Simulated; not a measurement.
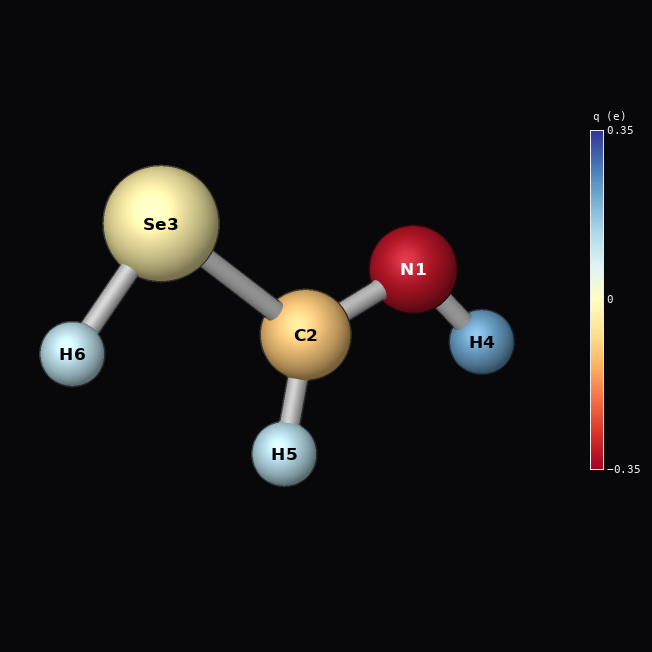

Atoms are coloured by their Mulliken charges. Computed geometry: PBE0-D4/def2-TZVP optimisation. No frequency run is at hand to confirm it as a minimum. Properties computed with RKS PBE0-D4/def2-TZVP.

Which atom carries the highest charge (most positive or least negative)?

H4 (0.22 e).

And the lowest?

N1 (−0.32 e).

List the Mulliken charges.

| atom | value (e) |
| --- | --- |
| N1 | −0.32 |
| C2 | −0.10 |
| Se3 | −0.03 |
| H4 | 0.22 |
| H5 | 0.12 |
| H6 | 0.11 |

Mulliken values depend strongly on the basis set and can even reverse the polarity of a bond.

Timing: the PBE0-D4/def2-TZVP relaxation behind this (6 atoms in its input) took 31 s of wall time on 2 threads of Arm Neoverse N1. The host was shared with other jobs. The program was a development build.
